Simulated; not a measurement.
Nudged elastic band, with input and output: Si2H4Cl3F (part 2 of 2)

The same run, continued: Si2H4Cl3F; RKS B3LYP-D4/cc-pVDZ. It belongs to a series of runs on one base structure; here: band between the two ends.

Geometry of the input (Å):
```
Si 0.7381  -0.0741  -0.3299
F  0.9236  0.1197  1.2756
Cl 2.5848  0.0718  -1.2109
Cl -0.5043  1.4079  -1.0181
Cl -0.0797  -1.9238  -0.6676
Si -3.1545  0.0797  1.4559
H  -3.2449  -0.5267  0.0940
H  -4.0800  -0.6402  2.3836
H  -3.5399  1.5219  1.3866
H  -1.7549  -0.0363  1.9624
```

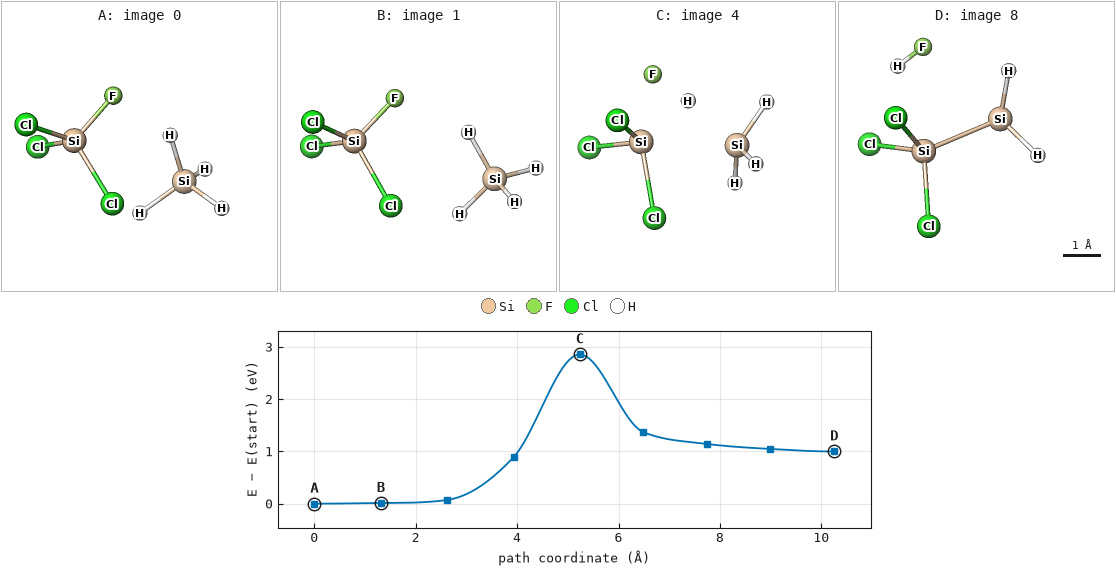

*Images of the last band (counted from 0; ball-and-stick, seen at a tilt) above the energy along the path; the line is a cubic interpolation that uses the forces.*

The highest image is number 4, 2.857 eV above the start and 1.858 eV above the end (the climbing image); the end lies 0.999 eV above the start. The path is 10.25 Å long. The band converged in 33 iterations.

```
Total energy: -56110.49118060 eV, -2062.0225178301 hartree
Atom 0 at    -0.203604    -0.174992    -0.088345 Å, force     0.000789     0.001436     0.003399 eV/Å
Atom 1 at     0.125425    -0.946122     1.646388 Å, force    -0.006978     0.003322    -0.002808 eV/Å
Atom 2 at     1.417373     1.093071     0.163455 Å, force     0.002003     0.000253     0.001807 eV/Å
Atom 3 at    -1.199831     0.830673    -1.692563 Å, force    -0.001479    -0.003753    -0.000436 eV/Å
Atom 4 at     0.136979    -2.015160    -0.980402 Å, force    -0.000448     0.001228    -0.001216 eV/Å
Atom 5 at    -2.546826     0.323300     1.113608 Å, force     0.000545    -0.000659     0.000803 eV/Å
Atom 6 at    -3.435296    -0.391108     0.161890 Å, force    -0.000517     0.000216     0.000043 eV/Å
Atom 7 at    -2.876023    -0.071276     2.524558 Å, force     0.000282     0.000292    -0.000060 eV/Å
Atom 8 at    -2.561319     1.802117     0.978306 Å, force     0.000500     0.000194    -0.000049 eV/Å
Atom 9 at    -0.968577    -0.450502     1.504704 Å, force     0.005302    -0.002529    -0.001481 eV/Å
Dipole moment:    -0.454896     0.075170     0.293794 e Å
this run last wrote the band of iteration 33 to [file]
```

The last band as extended XYZ (Å, eV, eV/Å)
```
10
Properties=species:S:1:pos:R:3:forces:R:3 image=0 energy=-56113.34784
Si    0.7381   -0.0741   -0.3299   -0.0031  -0.0042  -0.0100
F     0.9236    0.1197    1.2756    0.0030   0.0001   0.0018
Cl    2.5848    0.0718   -1.2109    0.0031   0.0017   0.0025
Cl   -0.5043    1.4079   -1.0181    0.0009   0.0054   0.0028
Cl   -0.0797   -1.9238   -0.6676   -0.0018  -0.0008   0.0026
Si   -3.1545    0.0797    1.4559   -0.0032  -0.0002  -0.0001
H    -3.2449   -0.5267    0.0940    0.0000  -0.0027   0.0018
H    -4.0800   -0.6402    2.3836    0.0006   0.0014   0.0000
H    -3.5399    1.5219    1.3866    0.0002  -0.0009  -0.0017
H    -1.7549   -0.0363    1.9624    0.0003   0.0003   0.0003
10
Properties=species:S:1:pos:R:3:forces:R:3 image=1 energy=-56113.33495
Si    0.7929   -0.1581   -0.4195    0.0006   0.0028  -0.0023
F     0.7055   -0.2041    1.2057    0.0029   0.0022   0.0021
Cl    2.6529    0.5328   -0.9381    0.0033  -0.0040  -0.0036
Cl   -0.6633    1.1144   -1.1084    0.0023   0.0028   0.0006
Cl    0.4907   -2.0563   -1.1328   -0.0037  -0.0002   0.0016
Si   -3.2163    0.1542    1.5455   -0.0007  -0.0011   0.0004
H    -3.5678   -0.5460    0.2727    0.0015  -0.0010  -0.0003
H    -4.2148   -0.2040    2.5995   -0.0022  -0.0021  -0.0010
H    -3.2383    1.6315    1.3222   -0.0026  -0.0005   0.0006
H    -1.8532   -0.2645    1.9847   -0.0014   0.0011   0.0018
10
Properties=species:S:1:pos:R:3:forces:R:3 image=2 energy=-56113.27581
Si    0.6550   -0.2929   -0.4209    0.0589  -0.0027  -0.0426
F     0.4002   -0.6518    1.1466    0.0059   0.0263  -0.0150
Cl    2.3137    0.9083   -0.4875    0.0761  -0.0336  -0.0639
Cl   -0.9474    0.7132   -1.2190    0.0237  -0.0045   0.0203
Cl    0.9045   -2.0718   -1.4065    0.0825  -0.0031  -0.0464
Si   -3.0893    0.2799    1.5437   -0.0404  -0.0017   0.0299
H    -3.7263   -0.3915    0.3697   -0.0327   0.0042   0.0232
H    -3.9407    0.1006    2.7566   -0.0882   0.0213   0.0168
H    -2.9229    1.7359    1.2495   -0.0317  -0.0003   0.0261
H    -1.7585   -0.3298    1.7993   -0.0542  -0.0060   0.0515
10
Properties=species:S:1:pos:R:3:forces:R:3 image=3 energy=-56112.45805
Si    0.2988   -0.3019   -0.2249    0.4290  -0.1228  -0.1119
F     0.3029   -0.8737    1.3214    0.1380   0.0686  -0.2588
Cl    1.8130    1.0742   -0.0765    0.3350  -0.0344  -0.2170
Cl   -1.1302    0.7236   -1.3438    0.0491  -0.1188   0.2828
Cl    0.4800   -2.0720   -1.2458    0.3057  -0.0657  -0.2180
Si   -2.8047    0.3085    1.3626   -0.1999  -0.0068   0.2099
H    -3.5485   -0.3710    0.2615   -0.1007   0.0221   0.0935
H    -3.3746    0.0139    2.6993   -0.4197   0.1031   0.1539
H    -2.6961    1.7739    1.1002   -0.1086  -0.0118   0.0844
H    -1.4522   -0.2753    1.4774   -0.4279   0.1665  -0.0187
10
Properties=species:S:1:pos:R:3:forces:R:3 image=4 energy=-56110.49089
Si   -0.2036   -0.1750   -0.0883    0.0008   0.0014   0.0034
F     0.1254   -0.9461    1.6464   -0.0070   0.0033  -0.0028
Cl    1.4174    1.0931    0.1635    0.0020   0.0003   0.0018
Cl   -1.1998    0.8307   -1.6926   -0.0015  -0.0038  -0.0004
Cl    0.1370   -2.0152   -0.9804   -0.0004   0.0012  -0.0012
Si   -2.5468    0.3233    1.1136    0.0005  -0.0007   0.0008
H    -3.4353   -0.3911    0.1619   -0.0005   0.0002   0.0000
H    -2.8760   -0.0713    2.5246    0.0003   0.0003  -0.0001
H    -2.5613    1.8021    0.9783    0.0005   0.0002   0.0000
H    -0.9686   -0.4505    1.5047    0.0053  -0.0025  -0.0015
10
Properties=species:S:1:pos:R:3:forces:R:3 image=5 energy=-56111.97779
Si   -0.4508   -0.0265   -0.3651   -0.1073   0.0824  -0.1291
F     0.0486   -0.9850    2.0785   -0.0226  -0.0441   0.1687
Cl    1.2632    1.0394    0.1357   -0.0729  -0.0060   0.0101
Cl   -1.1242    0.8122   -2.1724    0.0286   0.0470  -0.1949
Cl    0.0191   -2.0034   -0.8091   -0.0484   0.0465   0.0242
Si   -2.4369    0.3905    0.8684    0.0461   0.0126  -0.0990
H    -3.5235   -0.3450    0.1640   -0.0377   0.0229  -0.0058
H    -2.4493   -0.0565    2.3128    0.1928  -0.0474  -0.0928
H    -2.6373    1.8661    0.8553   -0.0391   0.0136  -0.0091
H    -0.8206   -0.6919    2.2634    0.0604  -0.1276   0.3278
10
Properties=species:S:1:pos:R:3:forces:R:3 image=6 energy=-56112.20423
Si   -0.5511    0.0646   -0.4476   -0.0068   0.0125  -0.0070
F    -0.0168   -0.6060    2.5028   -0.0034   0.0589   0.0566
Cl    1.1534    1.1326    0.0682   -0.0183   0.0131  -0.0058
Cl   -0.9871    0.5556   -2.4345    0.0110  -0.0201  -0.0346
Cl   -0.0868   -1.9876   -0.4201   -0.0197   0.0131   0.0464
Si   -2.5082    0.5030    0.7829   -0.0169   0.0185  -0.0132
H    -3.6138   -0.1230   -0.0031   -0.0121   0.0285  -0.0154
H    -2.4681   -0.0768    2.1522    0.0015  -0.0075  -0.0065
H    -2.6805    1.9839    0.8368   -0.0094   0.0184   0.0048
H    -0.3525   -1.4464    2.2941    0.0741  -0.1354  -0.0254
10
Properties=species:S:1:pos:R:3:forces:R:3 image=7 energy=-56112.30038
Si   -0.5915    0.0064   -0.4527   -0.0016   0.0017   0.0001
F    -0.2136   -0.4334    2.5810   -0.0076   0.0054   0.0024
Cl    1.0280    1.2390   -0.0276   -0.0070   0.0039  -0.0049
Cl   -0.9419    0.1472   -2.5058   -0.0004  -0.0167  -0.0043
Cl    0.0299   -1.9883   -0.1003    0.0049  -0.0032   0.0134
Si   -2.5587    0.4904    0.7579   -0.0026  -0.0003  -0.0008
H    -3.6831    0.4167   -0.2227   -0.0031   0.0263  -0.0083
H    -2.7545   -0.5110    1.8390   -0.0123  -0.0210  -0.0136
H    -2.4308    1.8736    1.2994    0.0124  -0.0045   0.0237
H     0.0045   -1.2406    2.1633    0.0173   0.0084  -0.0076
10
Properties=species:S:1:pos:R:3:forces:R:3 image=8 energy=-56112.34864
Si   -0.5836   -0.0463   -0.4795   -0.0023   0.0162  -0.0020
F    -0.3999   -0.3330    2.6336    0.0129  -0.0212  -0.0079
Cl    0.9194    1.3845   -0.3206   -0.0071  -0.0107  -0.0041
Cl   -1.0263   -0.2837   -2.5056    0.0078  -0.0030   0.0158
Cl    0.2668   -1.8967    0.1225    0.0006  -0.0004  -0.0094
Si   -2.5219    0.4872    0.7584   -0.0145  -0.0046   0.0025
H    -3.5139    0.9942   -0.2401    0.0125  -0.0037   0.0090
H    -3.0303   -0.7665    1.3847    0.0008   0.0116  -0.0058
H    -2.2059    1.5414    1.7585   -0.0002  -0.0078  -0.0091
H    -0.0161   -1.0811    2.2196   -0.0105   0.0235   0.0109
```

Key numbers

- outcome: converged
- highest image above the start: 2.857 eV
- highest image above the end: 1.858 eV
- wall time: 11 min (CPU time 41 min)
- peak memory: 0.4 GiB

Notes

Whether the highest image is a saddle point, and of what order, was not checked.

Hardware used: 4 threads of Arm Neoverse V1. The host was shared with other jobs. The program was a development build.
